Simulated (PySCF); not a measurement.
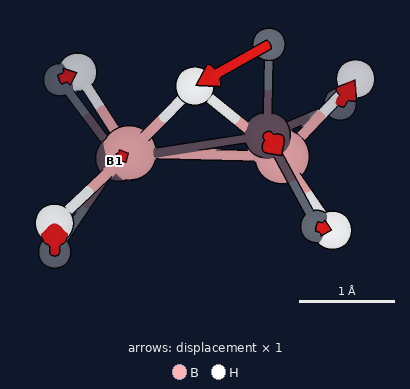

A relaxation of B2H5 (charge −1). The starting structure is drawn faded, the final one solid; red arrows show the displacements, at their true length. The two geometries are superimposed by the best rigid fit.

Style: ball-and-stick. Shown at a tilt.

The start comes from GFN2-xTB.

Theory: PBE0-D3(BJ)/def2-SVP geometry optimisation, gas phase (PySCF). 

**Which element moves most?**

Hydrogen: up to 0.95 Å, against 0.38 Å for boron.

**What happened in the run?**

Over 15 geometry steps the energy falls by 56.2 kJ/mol. The largest force component goes from 0.76 to 0.019 eV/Å. An H atom moves most after the best rigid fit: 0.95 Å. By element the largest moves are H 0.95 Å, B 0.38 Å. Near-neighbour distances that change, for instance: B–H 2.402 → 1.391 Å, B–H 1.242 → 1.387 Å, B–B 1.680 → 1.630 Å, B–H 1.204 → 1.235 Å. Bond angles that change, for instance: B–B–H 109.7° → 54.2°, B–B–H 111.5° → 122.7°, H–B–H 107.1° → 114.4°.

Limits of the set-up: the basis has no diffuse functions, which an anion needs.

Timing: the PBE0-D3(BJ)/def2-SVP geometry optimisation behind this (7 atoms in its input) took 8.9 s of wall time on one thread (processor not recorded).
